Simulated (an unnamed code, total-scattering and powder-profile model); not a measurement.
# What does this PDF say?

The sample is crystalline Mg3ZnBr2N2. G(r) = 4πr[ρ(r) − ρ₀] is calculated in real space: each pair gives a Gaussian of variance (Ui + Uj)(1 − δ₂/r² + Qbroad²r²) and weight bi bj/⟨b⟩², damped by exp(−(Qdamp r)²/2) and cut at Qmax. Settings: neutron weights, Uiso Br 0.0081, Zn 0.0093, Mg 0.0125, N 0.0144 Å², Qmax 30 Å⁻¹, Qdamp 0.01 Å⁻¹, Qbroad 0.02 Å⁻¹, δ₂ 1 Å², r up to 20.0 Å.

```text
 1.00  -0.59   1.20  -0.70   1.40  -0.82   1.60  -0.94
 1.80  -0.78   2.00   1.17   2.20   2.62   2.40   0.16
 2.60  -0.01   2.80   0.12   3.00  -0.31   3.20   0.73
 3.40   1.94   3.60   0.84   3.80  -0.31   4.00  -0.08
 4.20  -0.10   4.40  -0.89   4.60  -1.32   4.80  -0.43
 5.00   0.66   5.20   0.89   5.40   0.95   5.60   0.42
 5.80  -0.59   6.00  -1.34   6.20  -1.28   6.40  -0.80
 6.60  -0.39   6.80   0.21   7.00   0.58   7.20  -0.23
 7.40  -1.50   7.60  -1.25   7.80  -0.17   8.00  -0.16
 8.20  -0.71   8.40  -0.02   8.60   0.82   8.80   0.07
 9.00  -0.46   9.20  -0.72   9.40  -1.31   9.60  -0.08
 9.80   1.62  10.00   0.92  10.20   1.55  10.40   0.15
10.60  -0.42  10.80   0.30  11.00  -0.21  11.20   0.16
11.40   1.65  11.60   1.08  11.80  -0.79  12.00   0.15
12.20   1.92  12.40   0.52  12.60  -0.39  12.80  -0.58
13.00   0.38  13.20   1.12  13.40  -0.25  13.60  -0.21
13.80   0.07  14.00  -0.52  14.20  -0.50  14.40  -0.50
14.60  -0.70  14.80   0.02  15.00   1.09  15.20   0.83
15.40  -0.24  15.60  -0.73  15.80  -1.59  16.00  -1.86
16.20  -0.92  16.40   0.34  16.60  -0.39  16.80  -0.17
17.00   0.17  17.20  -0.72  17.40   0.43  17.60   0.81
17.80  -0.13  18.00  -0.85  18.20  -0.90  18.40  -0.45
18.60  -0.35  18.80  -0.85  19.00  -0.75  19.20   0.96
19.40   1.79  19.60   2.28  19.80   1.36  20.00   0.47
```
(pairs of r in Å and G in Å⁻²)

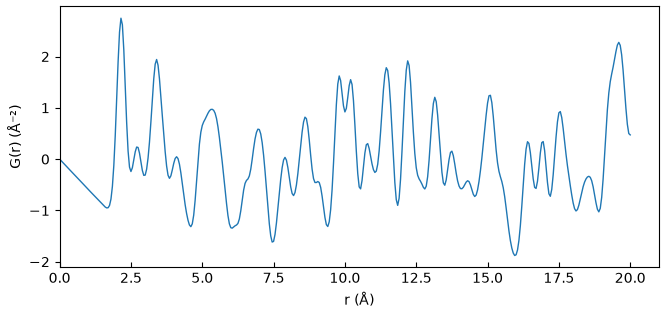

Q: Which pairs make the first peaks, at what distances and how many?

| maximum (Å) | G (Å⁻²) | heaviest pairs near it |
| --- | --- | --- |
| 2.16 | 2.8 | Mg–N 2.065 to 2.218 Å, 3 per Mg on average; Zn–N 2.028 to 2.190 Å, 3 per Zn on average |
| 2.72 | 0.2 | Br–Mg 2.745 to 2.761 Å, 2 per Br on average; Zn–Mg 2.646 to 2.740 Å, 3 per Zn on average; Mg–Mg 2.775 Å, 0.7 per Mg on average |
| 3.40 | 1.9 | N–N 3.298 to 3.385 Å, 4 per N on average; Br–Br 3.385 Å, 2 per Br on average; Mg–Mg 3.385 to 3.454 Å, 3.3 per Mg on average |

Weights bi bj/⟨b⟩² an atom pair: Br–Br 1.01, Br–Zn 0.84, Br–Mg 0.80, Br–N 1.39, Zn–Zn 0.71, Zn–Mg 0.67, Zn–N 1.16, Mg–Mg 0.63, Mg–N 1.10, N–N 1.91.

Further pairs under 3.3 Å, not among the heaviest above: Br–Zn 2.507 Å, 0.5 per Br; Br–Mg 2.576 Å, 0.5 per Br; Mg–Mg 2.903 Å, 1.3 per Mg; Zn–Mg 3.056 Å, 2 per Zn; Mg–Mg 3.057 Å, 1.3 per Mg; N–N 3.248 Å, 2 per N.

Some elements scatter nearly alike (Br and Zn; Zn and Mg), so their split among the neighbours comes from the model, not from G(r).

Below the shortest distance G follows −4πρ₀r with ρ₀ = 0.0468 Å⁻³, a slope of -0.588 Å⁻³. The cut at Qmax adds ripples of period 2π/Qmax = 0.21 Å.

The structure:

Space group Pm (no. 6), a = 5.5315 Å, b = 3.3855 Å, c = 9.1882 Å, β = 96.30°.

| site | atom | x | y | z |
| --- | --- | --- | --- | --- |
| 1b | Br | 0.5380 | 1/2 | 0.1779 |
| 1a | Br | 0.9565 | 0 | 0.8314 |
| 1b | Zn | 0.3364 | 1/2 | 0.4094 |
| 1a | Mg | 0.1723 | 0 | 0.5968 |
| 1b | Mg | 0.7197 | 1/2 | 0.6253 |
| 1a | Mg | 0.7871 | 0 | 0.3762 |
| 1b | N | 0.0011 | 1/2 | 0.4793 |
| 1a | N | 0.5153 | 0 | 0.5279 |

A made-up structure: cell and coordinates come from a PBE relaxation of a made-up starting structure.

Cost of the run (unnamed code, cell relaxation, PBE, Mg3ZnBr2N2, 8 atoms, k-mesh 5×8×4, cutoff 420 eV): 1.8 min of wall time on 4 threads of AMD EPYC 9B45 (Zen 5), shared host.

[Logs are printed without paths, hosts, clocks, repeated set-up lines and the standing remarks that a program may print on its own settings, such as how far it seeks lower states.]

[A formula made up here can match a known compound.]
